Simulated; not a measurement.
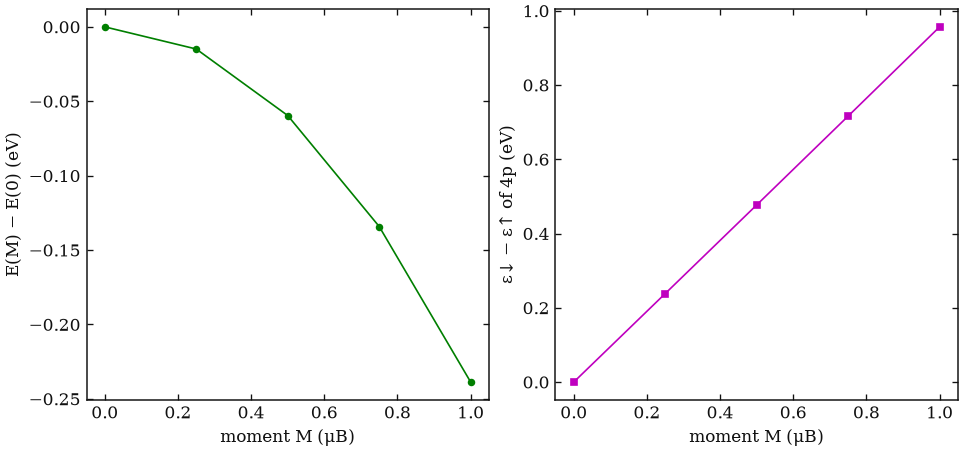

For Rb²⁺ in [Ar] 3d10 4s2 4p5, the spin moment of the 4p shell is fixed at a series of values. Level of theory: scalar-relativistic Kohn-Sham, PBEsol, spin-polarised, spherical densities, finite nucleus. Computed with the in-house radial solver. The plot shows the energy and the exchange splitting.

Describe both curves.

The energy falls with the moment, to −0.239 eV at M = 1 μB, the largest moment run; with one electron or hole in the shell the exact energy would hardly depend on M, so most of the fall is the functional's fractional-spin error. A fit E = −I M²/4 gives an exchange integral I of about 0.95 eV, and the exchange splitting grows nearly in proportion to M, to 0.957 eV (0.96 eV per μB).

Timing: 5 timed runs behind this needed 0.15 s of wall time each, on one thread (processor not recorded).
